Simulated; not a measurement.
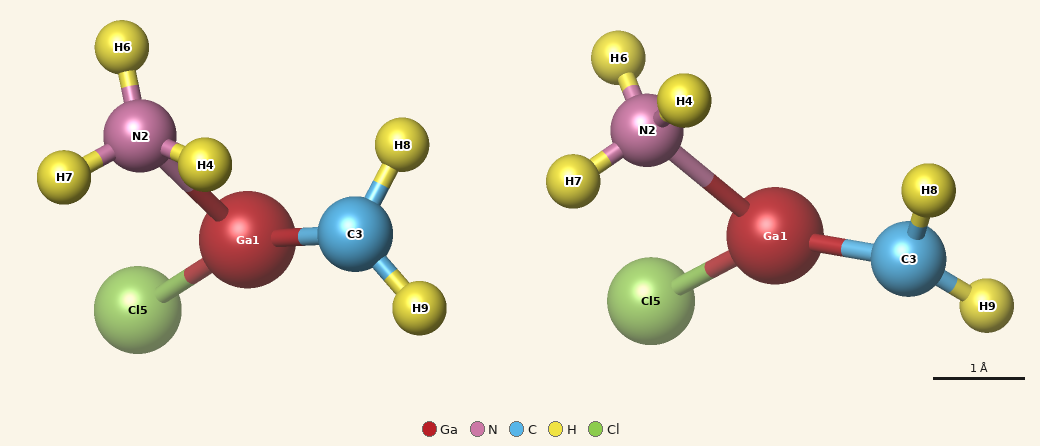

Two geometries of CH5ClGaN (started from a transition state, displaced along its imaginary mode), drawn at one scale. One is the start of a relaxation, the other its converged end. A ball-and-stick model, seen from a free direction.

All numbers below come from RKS PBE0-D4/def2-TZVP. (force threshold 0.005 eV/Å; at most 200 steps)

> Which geometry has the lower energy?

The right one is the relaxed one. The atom that moves furthest after the best rigid fit is H4 (0.88 Å). By element the largest moves are H 0.88 Å, C 0.49 Å, Cl 0.39 Å, Ga 0.28 Å, N 0.16 Å. Some distances before and after: Ga1–C3 1.875 → 1.805 Å, N2–H4 0.955 → 1.015 Å, C3–H8 1.115 → 1.087 Å, Ga1–N2 2.135 → 2.107 Å. Among the angles between lasting bonds that change: Ga1–N2–H4 76.3° → 109.3°, N2–Ga1–C3 81.1° → 110.3°, N2–Ga1–Cl5 110.6° → 95.9°. After 20 geometry steps the energy has fallen by 19.4 kcal/mol. The largest force component goes from 3.6 to 0.0021 eV/Å.

Timing: a run of the PBE0-D4/def2-TZVP calculation behind this (9 atoms in its input) took 1.7 min of wall time on 4 threads of Arm Neoverse N1. The command was `dft run in.yaml --threads 4 --pin off --events-out ev --progress --plain --max-ram 9574MiB`. The host was shared, and the program was a development build.
